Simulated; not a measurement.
# NaTlS2 (I-III-VI2 ordering on wurtzite lattice): the dielectric function from several functionals

Aim: the dielectric function of NaTlS2 (I-III-VI2 ordering on wurtzite lattice) in the independent-particle picture, and how it depends on the functional. The runs, in order: optics with PBE on 6×6×4; optics with r2SCAN on 6×6×4.

Method: plane waves, PAW; no local fields, no excitons.

2 further runs of the same task are left out: 2 that didn't finish.

## Step 1: The structure to begin with

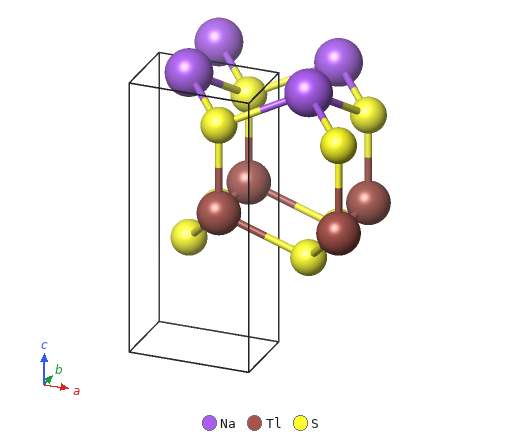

The starting structure, seen slightly off an axis (sodium purple, thallium brown, sulfur yellow). 2×2×1 cells are drawn.

Coordinates:

```cif
data_structure
_symmetry_space_group_name_H-M 'P3m1'
_symmetry_Int_Tables_number 156
_cell_length_a 4.2311
_cell_length_b 4.2311
_cell_length_c 7.3362
_cell_angle_alpha 90.000
_cell_angle_beta 90.000
_cell_angle_gamma 120.000
_cell_volume 113.74
loop_
_atom_site_label
_atom_site_type_symbol
_atom_site_symmetry_multiplicity
_atom_site_Wyckoff_symbol
_atom_site_fract_x
_atom_site_fract_y
_atom_site_fract_z
_atom_site_occupancy
Na1 Na 1 b 0.33333 0.66667 0.98851 1
Tl1 Tl 1 c 0.66667 0.33333 0.52961 1
S1 S 1 b 0.33333 0.66667 0.37632 1
S2 S 1 c 0.66667 0.33333 0.85556 1
```

The cell was relaxed beforehand with r2SCAN; those runs aren't shown. No run includes spin-orbit coupling, which matters for Tl.

## Step 2: Optics, PBE

Contents of input.yaml:

```yaml
crystal:
  lattice:
    - [4.2311230403, 0.0, 0.0]
    - [-2.1155615202, 3.6642600395, 0.0]
    - [0.0, 0.0, 7.3361961387]
  atoms:
    - { symbol: Na, position: [0.3333333333, 0.6666666667, -0.0114881668] }
    - { symbol: Tl, position: [0.6666666667, 0.3333333333, 0.5296057469] }
    - { symbol: S, position: [0.3333333333, 0.6666666667, 0.3763231483] }
    - { symbol: S, position: [0.6666666667, 0.3333333333, 0.8555592716] }
kpoints:
  mp_grid: { grid: [6, 6, 4] }
hamiltonian:
  xc: pbe
scf:
  occupations: { method: fermi_dirac, width: 0.02 }
output:
  optics:
    e_range: [0, 12]
    de: 0.05
    sigma: 0.1
    bands: { spectra_wanted_up_to: 12 }
  write_density: true
  write_potential: true
  elf: true
  volumetric_format: npy
```

Command:

```console
$ dft run input.yaml --threads 4 --pin off --max-ram 3686MiB --backend cpu --events-out ev --progress --plain --runs-dir out
```

The program printed:

```text
Warning: RAYON_NUM_THREADS=4 ignored (pool sized by the plan → 4); use --threads N
Engine: dft, aarch64-unknown-linux-gnu
Pseudopotentials: kind: paw
Pseudopotential: Na, paw, valence charge 9, recommended cutoff 420 eV (normal), Na.paw
Pseudopotential: Tl, paw, valence charge 13, recommended cutoff 420 eV (normal), Tl.paw
Pseudopotential: S, paw, valence charge 6, recommended cutoff 420 eV (normal), S.paw
Functional definition: PBE
  parameter kappa = 0.804
  parameter beta = 0.06672455060314922
  exchange = pbe_x(kappa = kappa, mu = beta*pi^2/3)
  correlation = pbe_c(beta = beta)
Crystal: 4 atoms, lattice volume = 113.740 Å³
Basis set: ecut = 420 eV, 2251 PW (Γ)
Bands: 21, of which v1, the nominal top of the filled ones, is band 17 counted from 1 (16 counted from 0)
Symmetry: 6 space group operations
Space group: P3m1 (ITA 156), of the structure as read, at distance tolerance 4.8e-5 Å
k-points: 24 of 144 (time reversal used)
Non-local potential: Na, projectors of the file, l = 0: 3, l = 1: 2, l = 2: 1
Non-local potential: Tl, projectors of the file, l = 0: 2, l = 1: 2, l = 2: 2, l = 3: 1
Non-local potential: S, projectors of the file, l = 0: 2, l = 1: 2, l = 2: 2
PAW form: soft (Blöchl's): semilocal exchange-correlation on the pseudo side does not see the compensation charge
PAW one-centre angular grid: Na, 110 points (default); XC on 64 Gauss nodes
PAW one-centre angular grid: Tl, 590 points (default); XC on 64 Gauss nodes
PAW one-centre angular grid: S, 110 points (default); XC on 64 Gauss nodes
Initial density: superposition of atomic densities (neutral atoms: chi_scale 0, normalization atom), corrected by the library's trained network
Initial wavefunctions: pseudopotential atomic-orbital guess
Functional: x = pbe(κ = 0.804, μ = 0.2195149727645171), c = pbe(β = 0.06672455060314922)
SCF iter   1: F=—  HF=-14736.540336 eV  |F-HF|=—  |Δ(HF+E_count)|=         —  Δρ=2.76e-3  dr2=2.86e-2  ethr=1.77e-3  ⟨swp⟩=6.6  Hψ=2683  notcnv=0
preconditioner: auto → LDOS  [insulator: Δε(μ)=0.332 eV  Ē_g=11.218 eV  σ=0.020 eV  W_gap=0.86  n_scr=22 (ndim 8)  ℏωp=17.8 eV  f_vac=0.113  D(μ)=0.63/eV (n_scr^D=2)  ε∞_Penn≈3.5  β→1.0]
SCF iter   2: F=—  HF=-14736.537837 eV  |F-HF|=—  |Δ(HF+E_count)|=   2.50e-3  Δρ=2.56e-3  dr2=2.90e-2  ethr=8.40e-5  ⟨swp⟩=3.8  Hψ=1257  notcnv=0
SCF iter   3: F=—  HF=-14736.532845 eV  |F-HF|=—  |Δ(HF+E_count)|=   4.99e-3  Δρ=6.95e-4  dr2=1.47e-3  ethr=8.40e-5  ⟨swp⟩=2.5  Hψ=697  notcnv=0
SCF iter   4: F=—  HF=-14736.532610 eV  |F-HF|=—  |Δ(HF+E_count)|=   2.35e-4  Δρ=1.21e-4  dr2=7.07e-5  ethr=4.34e-6  ⟨swp⟩=2.2  Hψ=661  notcnv=0
SCF iter   5: F=—  HF=-14736.532592 eV  |F-HF|=—  |Δ(HF+E_count)|=   1.89e-5  Δρ=5.70e-5  dr2=8.15e-6  ethr=2.08e-7  ⟨swp⟩=2.3  Hψ=778  notcnv=0
SCF iter   6: F=—  HF=-14736.532590 eV  |F-HF|=—  |Δ(HF+E_count)|=   1.12e-6  Δρ=7.31e-6  dr2=1.10e-7  ethr=2.40e-8  ⟨swp⟩=2.4  Hψ=816  notcnv=0
SCF iter   7: F=—  HF=-14736.532592 eV  |F-HF|=—  |Δ(HF+E_count)|=   1.12e-6  Δρ=3.79e-6  dr2=5.37e-8  ethr=3.23e-10  ⟨swp⟩=2.0  Hψ=797  notcnv=0
SCF iter   8: F=—  HF=-14736.532592 eV  |F-HF|=—  |Δ(HF+E_count)|=   8.47e-9  Δρ=1.17e-6  dr2=1.58e-9  ethr=1.58e-10  ⟨swp⟩=2.1  Hψ=648  notcnv=0
SCF iter   9: F=—  HF=-14736.532592 eV  |F-HF|=—  |Δ(HF+E_count)|=   1.80e-9  Δρ=3.26e-7  dr2=1.30e-10  ethr=4.65e-12  ⟨swp⟩=2.0  Hψ=801  notcnv=0
SCF iter  10: F=-14736.532592 eV  HF=-14736.532592 eV  |F-HF|=3.64e-12  |Δ(HF+E_count)|=  1.42e-10  Δρ=7.12e-8  dr2=3.09e-12  ethr=1.00e-12  ⟨swp⟩=2.0  Hψ=1411  notcnv=0
SCF 1 converged in 10 iterations: F = -14736.532592 eV  dr2 = 3.09e-12
NSCF: frozen V_eff on 24 k-points
Optics k sum: 0 of 24 k-points
[...]
output.optics: what the bands over the 46 summed would add to eps1, eps2 and the energy-loss function is held between a lower and an upper bound (8 Lanczos steps). eps1, eps2 and their loss function (loss_summed_bands) are given on every row as the summed bands alone make them. Along an axis, on a row where the two bounds hold the loss function to about 1 % of the greater of itself and 0.5 % of |1/eps|, its cell (loss_completed) is given, with the completed eps1 and eps2 that it is formed of (a cell that is left empty reads nan in the table and null in the record). The two bounds hold it so along every axis on all 240 rows up to 12.000 eV. The run works to bound the rows up to 12.000 eV and no higher ones: a peak of the loss function over that energy may be left empty with no warning. To have the run work for it, set output.optics.bands.spectra_wanted_up_to to a higher energy. perfect_screening_sum, loss_f_sum_n_eff and, beside carriers, perfect_screening_limit are those of loss_summed_bands: over the bounded function the two sums would run over rows that are not all bounded, and lack what the bands left out lay past the top of the energy grid. Bounded is said of the bands left out alone, which are those that the basis at basis.ecutwfc holds: it says nothing of that cutoff, of the k-point mesh, of what the sum inside its cells errs by (eps2_relative_error), of the factors of all_electron_strengths, nor of how far the SCF is converged. The bands left out are taken at the k-points, and what their mean over the points' cells stands off that by is in neither bound: the run's estimate of it, which the test of a row counts in, is 0.05 % of |eps| at the most among the values given; where the mean stood off by over 0.5 % the points' spread read 0.1 to 3 times that
SCF converged after 10 iterations
Free energy (F): -14736.532592 eV
Harris-Foulkes:  -14736.532592 eV  (|F-HF|=3.64e-12)
Internal energy: -14736.531565 eV  (E = F + TS)
E sigma→0 (E₀):  -14736.532078 eV
Entropy (-TS):   -0.001027 eV (-0.257 meV/atom)
Fermi energy:    3.548838 eV
--- Per-component energies (eV) ---
  E_band       = -295.751757
  E_kinetic    = 670.886332
  E_local      = -2965.724387  (includes V_loc(G=0)·N_el)
  E_nonlocal   = 490.425956
  E_hartree    = 1101.836526
  E_xc         = -461.208712
  E_vxc        = -363.830587  (∫ρ·V_xc dr)
  E_paw        = -11633.685967  (= ΣΔE_a)
  E_vpaw       = -331.182127  (= ΣTr[D̂ρ^β])
  E_aug_tail   = 0.000006  (compensation charges beyond the density's cutoff)
  E_ewald      = -1939.061318
  E_smearing   = -0.001027  (= −TS)
  E_closure    = 0.000000  (closes the sum)
  Σ components = -14736.532592   (vs F -14736.532592, Δ=0.00e0)
--- Band table (eV; the first three rows and the last of 24) ---
  k-point 0: bands = ["-46.5792", "-18.5131", "-18.5040", "-18.5040", "-9.1476", "-8.5876", "-7.5922", "-7.5922", "-7.4337", "-7.4337", "-6.4948", "-1.5770", "2.0507", "2.0507", "2.5508", "3.2254", "3.5116", "3.5116", "7.8233", "8.8296", "8.8296"]
  k-point 1: bands = ["-46.5792", "-18.5131", "-18.5040", "-18.5040", "-9.1430", "-8.5804", "-7.5922", "-7.5922", "-7.4337", "-7.4337", "-6.5304", "-1.4671", "2.0559", "2.0559", "2.0989", "3.5058", "3.5058", "3.6602", "7.9065", "8.7967", "8.7967"]
  k-point 2: bands = ["-46.5792", "-18.5131", "-18.5040", "-18.5040", "-9.1385", "-8.5729", "-7.5922", "-7.5922", "-7.4337", "-7.4337", "-6.5656", "-1.3490", "1.7970", "2.0610", "2.0610", "3.4999", "3.4999", "3.9422", "7.9727", "8.7651", "8.7651"]
  k-point 23: bands = ["-46.5790", "-18.5164", "-18.5107", "-18.5106", "-9.0741", "-8.4813", "-7.5588", "-7.4374", "-7.4185", "-6.6301", "-6.4216", "-2.5469", "0.3215", "1.2249", "1.6624", "2.4911", "2.7388", "5.4574", "8.0379", "8.6050", "9.0738"]
```

Run time: 2.1 min. Hardware: 4 threads of Arm Neoverse V1, shared host; peak memory 0.88 GiB.

optics.tsv begins:

```
# eps2_relative_error = 0.0007
# drude_weight_relative_error = 0.0188
# drude_damping_ev = 0e0
# drude_plasma_energy_squared_ev2(xx yy zz xy xz yz) = 0.212361 0.212361 0.079729 -0.000000 -0.000000 -0.000000
# drude_plasma_energy_ev(xx yy zz) = 0.460827 0.460827 0.282363
# f_sum_n_eff(xx yy zz) = 18.419242 18.419242 18.567798 of n_electrons = 34.000000
# n_bands = 46
# n_bands_set_by = photon_energy
# valid_up_to_ev = 19.701266
```

The dielectric function from optics.tsv (yy equals xx), one row in 6 (narrow peaks fall between the rows):

```csv
E (eV),ε₂ xx,ε₂ zz,ε₁ xx,ε₁ zz
0.05,6.50,1.95,-64.16,-19.09
0.35,5.65,2.37,2.47,5.81
0.65,1.55,0.86,4.45,6.63
0.95,0.89,0.66,5.60,7.46
1.25,0.83,1.52,6.56,7.80
1.55,2.18,1.90,8.16,7.72
1.85,3.80,2.22,6.36,7.88
2.15,3.38,2.77,5.36,8.26
2.45,3.29,4.43,5.37,8.57
2.75,3.29,4.73,5.23,7.01
3.05,3.44,4.93,5.51,8.30
3.35,4.54,9.33,6.09,5.43
3.65,8.48,7.46,3.48,3.00
3.95,3.93,4.03,0.81,2.68
4.25,3.48,5.93,1.52,3.09
4.55,2.35,5.79,1.09,3.25
4.85,1.11,4.78,2.54,2.41
5.15,1.13,4.56,3.66,4.48
5.45,1.98,7.59,5.12,0.81
5.75,3.89,5.16,5.71,0.61
6.05,4.98,3.46,3.87,1.67
6.35,5.10,6.85,4.57,1.55
6.65,6.28,5.01,2.72,-1.07
6.95,6.37,3.93,2.20,-0.41
7.25,7.00,3.91,-0.13,0.26
7.55,4.56,3.98,-1.14,0.11
7.85,3.98,4.25,-0.48,-0.99
8.15,3.89,2.76,-0.83,-0.22
8.45,2.86,3.44,-0.56,-0.58
8.75,3.55,2.99,-0.05,-1.41
9.05,2.67,2.20,-1.05,-0.97
9.35,2.31,1.69,-0.45,-0.76
9.65,2.58,1.97,-0.49,-0.68
9.95,2.60,1.71,-0.72,-0.60
10.25,1.91,1.41,-1.15,-0.68
10.55,1.69,1.67,-0.80,-0.15
10.85,1.35,1.19,-0.81,-0.36
11.15,1.18,1.48,-0.55,0.15
11.45,1.09,2.00,-0.37,-0.42
11.75,1.12,1.53,-0.17,-0.71
```

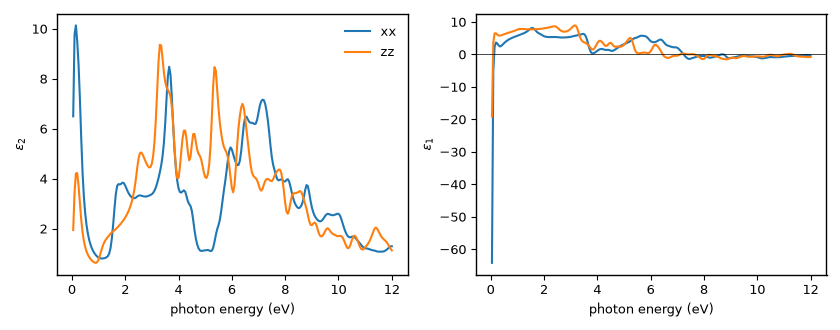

Imaginary (left) and real part (right) of the dielectric function.

Tallest peaks of ε₂ (mean of the periodic axes): 8.2 at 0.15 eV, 8.1 at 3.65 eV, 6.5 at 6.50 eV. The bands are partly filled, so the low end hangs on the mesh and the damping.

[end of part 1 of 2]
